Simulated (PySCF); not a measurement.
# C₄H₈N₂OSi₂ (SMILES C/C(C#N)=N\[SiH2][SiH2]C=O): what the fields show

```tsv
atom	x (Å)	y (Å)	z (Å)
C	-2.1718	-0.0215	-0.6338
C	-1.3255	0.6233	0.4171
C	-1.5770	2.0145	0.6263
N	-1.7820	3.1270	0.8079
N	-0.4267	0.0878	1.1214
Si	0.4298	-1.3857	1.1496
Si	2.3330	-0.7971	-0.0514
C	1.7997	0.7807	-0.9956
O	0.8030	0.7868	-1.6802
H	-3.2080	0.3117	-0.5632
H	-1.7864	0.2725	-1.6118
H	-2.1158	-1.1042	-0.5449
H	0.6380	-1.5793	2.5827
H	-0.2240	-2.5870	0.5981
H	2.7027	-1.7695	-1.0826
H	3.5411	-0.4747	0.7123
H	2.3628	1.7267	-0.8620
```

Geometry: GFN2-xTB.

These are results of PySCF, PBE0/pcSseg-1, SCF density, gas phase, non-relativistic, not measurements.

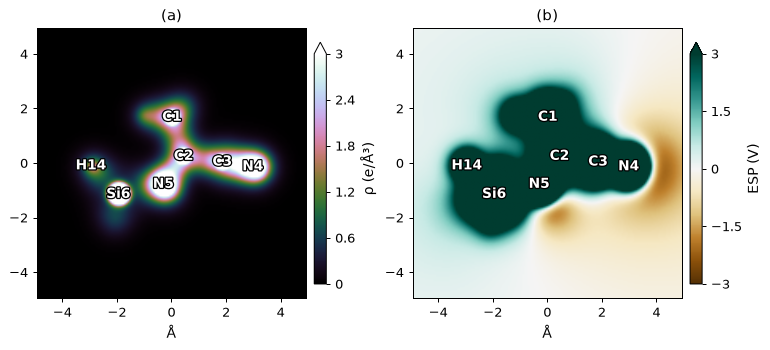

Figure 1. (a) total electron density; (b) molecular electrostatic potential on the plane of atoms C1, C2 and N5.

Q: What do the fields say about this system?

A: The section cuts through C, N, Si and H sites.
C–N (1.15 Å): the density is about 3.6 e/Å³ at the midpoint.
C–C (1.43 Å): ρ at the midpoint is about 1.9 e/Å³.
Si–N (1.70 Å): the density is about 1.1 e/Å³ at the midpoint.
In this plane, outside the dense part of the molecule, the potential is most negative (−2.1 V) near N4.

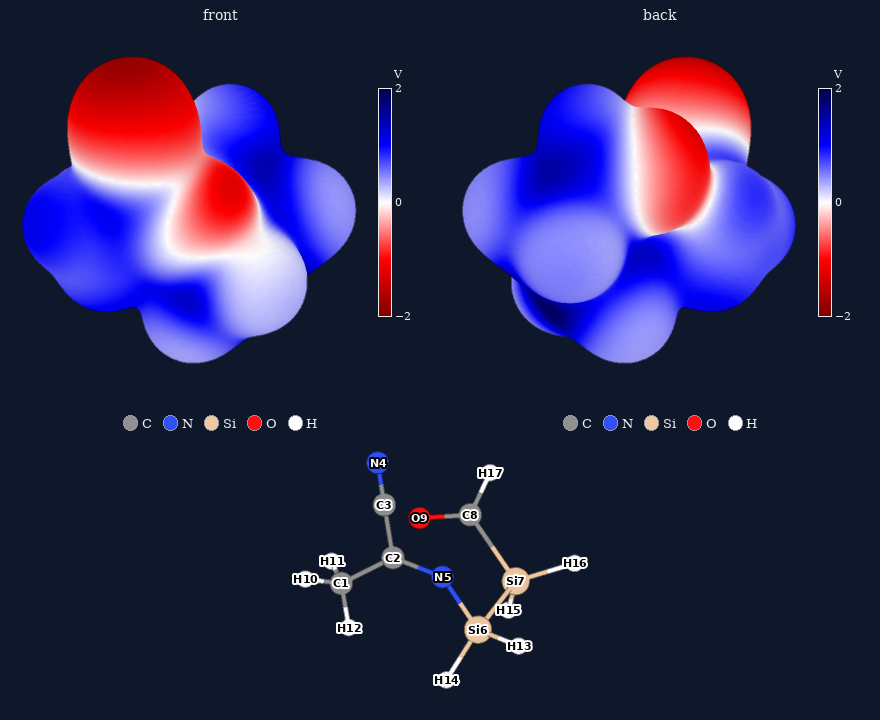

Figure 2. The molecular electrostatic potential painted on the density surface at 0.002 e/bohr³, seen from the front and from behind; the colour scale runs from red (negative) to blue (positive). The bare structure is drawn below in the same view.

Q: Which sites attract a positive test charge, and which a negative one?

A: A positive charge is drawn to the negative regions and a negative charge to the positive ones. The most negative region (about −1.7 V) lies over N4, the most positive (about +1.7 V) over Si6 and Si7. N4 is a likely acceptor of a hydrogen bond.

Run time: the PBE0/pcSseg-1 NMR shielding run behind this (17 atoms in its input) needed 2.4 min of wall time on one thread of Intel Xeon at 2.5 GHz, with a peak memory of 0.91 GiB. The host was shared with other jobs.
